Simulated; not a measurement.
Input

```
basis:
  gaussian: {orbitals: def2-TZVPD}
crystal:
  periodic: [false, false, false]
  atoms:
    - {symbol: N, position_ang: [0.430664, -0.357582, -0.959224]}
    - {symbol: N, position_ang: [0.319839, 0.911808, -0.514706]}
    - {symbol: H, position_ang: [1.360132, -0.588272, -1.277630]}
    - {symbol: H, position_ang: [-0.578129, 0.952851, -0.024661]}
    - {symbol: H, position_ang: [-0.041326, -1.113205, -0.474619]}
output: {forces: true, orbitals: {seedname: orbitals}}
hamiltonian: {xc: {name: PBE0}}
magnetization: {spin_polarized: true, initial_magnetization: 1}
```

Run with:

```sh
dft run input.yaml --threads 1 --pin off --max-ram 2610MiB --events-out events.jsonl --progress --plain --runs-dir runs
```

Geometry: r2SCAN-D4/def2-TZVP.

These are results of isolated molecule in a Gaussian basis; Kohn-Sham density functional theory, functional PBE0, not measurements.

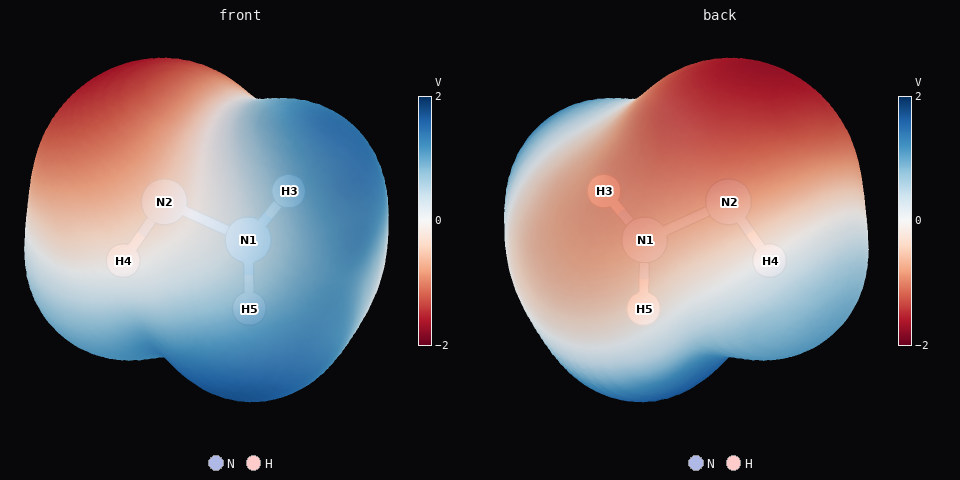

H₃N₂ (SMILES [NH]N) (doublet). The molecular electrostatic potential painted on the density surface at 0.001 e/bohr³, seen from the front and from behind; red is negative and blue positive.

### Where is the surface potential most negative and most positive?

The most negative region (about −1.7 V, or −39 kcal/mol for a unit charge) lies over N2, the most positive (about +1.7 V, or +39 kcal/mol for a unit charge) over H5. N2 is a likely acceptor of a hydrogen bond.

Time and hardware: the run behind this (5 atoms in its input) needed 1.8 s (wall time) on one thread of Arm Neoverse V2. The host was shared with other jobs. The program was a development build.
